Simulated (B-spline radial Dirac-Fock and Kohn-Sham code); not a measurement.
Atomic Bk. Computed with a B-spline radial code: Dirac partial waves in the static Dirac–Fock field with Furness–McCarthy exchange, no polarisation or absorption.

A figure with this caption is to be made: «Integrated elastic and transport cross sections for electrons against energy.» What will it show?

The elastic and first transport cross sections are 45.3 and 11.5 bohr² at 59.2 eV, 9.98 and 1.71 bohr² at 1.77 keV and 0.891 and 0.00438 bohr² at 143 keV. Their ratio goes from 3.9 through a lowest value of 2.1 at 176 eV and then grows to 200 as the scattering turns forward. The model is rough under about 200 eV.

Here it is:

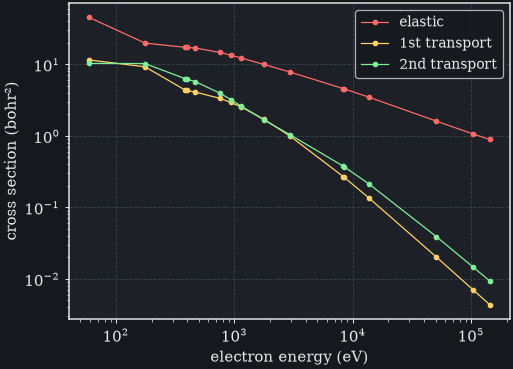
